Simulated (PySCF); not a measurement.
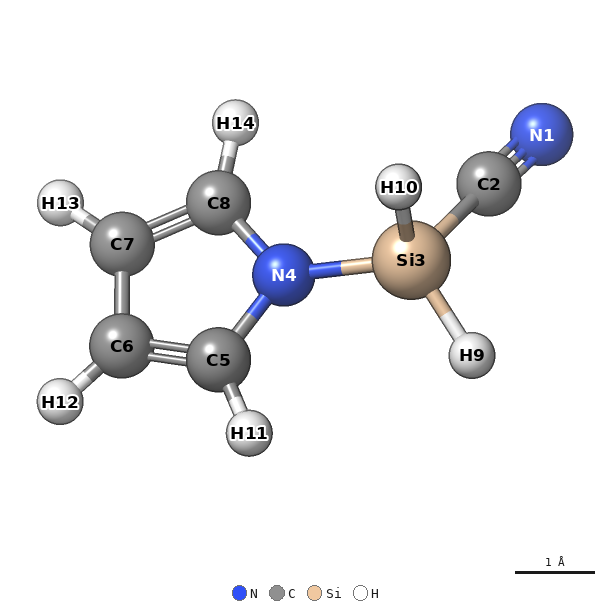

The view is orthographic, and the bar gives the scale. Geometry: a frame of a GFN2-xTB molecular-dynamics simulation, not a minimum.

Give an XYZ file in the frame of the picture: x to the right, y up, z towards the viewer, origin at the mean of the atomic positions.

```xyz
14
C5H6N2Si
N    3.37   1.67  -1.17
C    2.70   1.03  -0.51
Si   1.71   0.06   0.78
N    0.08  -0.13   0.09
C   -0.75  -1.21   0.42
C   -1.99  -1.03  -0.12
C   -1.98   0.26  -0.62
C   -0.75   0.79  -0.51
H    2.49  -1.16   0.99
H    1.55   1.00   1.96
H   -0.36  -2.15   0.85
H   -2.77  -1.74  -0.07
H   -2.77   0.79  -1.23
H   -0.53   1.82  -0.85
```

Run time: the PBE0/pcSseg-1 NMR shielding run behind this (14 atoms in its input) took 55 s (wall time) on one thread (processor not recorded).
